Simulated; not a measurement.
# Electronic density of states of amorphous Ge₄₀Se₆₀ by PBE and r²SCAN

Amorphous Ge₄₀Se₆₀. The cell has 80 atoms. It was melted and quenched with a machine-learned potential, then relaxed with PBE. The same atoms were then run with PBE and r²SCAN, each at the Γ point alone. Each curve has its zero at its own highest filled level.

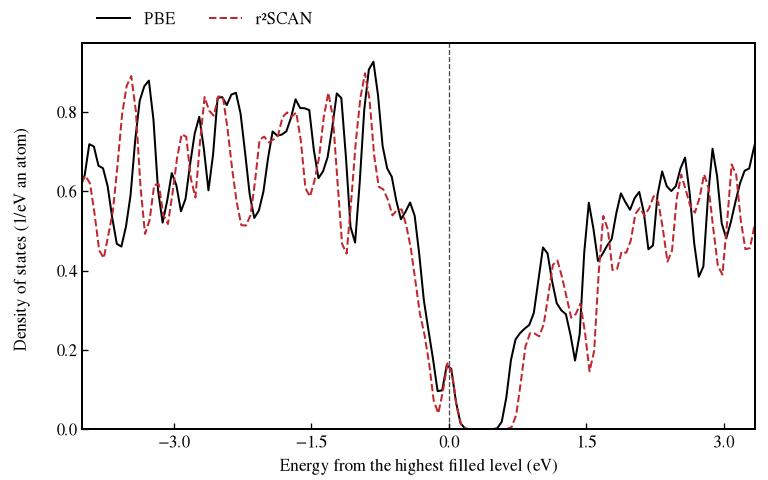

| functional | gap (eV) |
| --- | --- |
| PBE | 0.70 |
| r²SCAN | 0.84 |

From PBE to r²SCAN the gap grows by 0.14 eV, from 0.70 to 0.84 eV.

Values given without a source come from calculations.

What the underlying runs cost (SCF and DOS, Ge2Se3, 80 atoms, k-mesh 1×1×1), all on 4 threads of Intel Xeon Platinum 8581C at 2.10GHz (Emerald Rapids), shared host:

| level | cutoff | wall time |
| --- | --- | --- |
| PBE+D3(BJ) | 420 eV | 25 s |
| r2SCAN+D3(BJ) | 500 eV | 72 s |
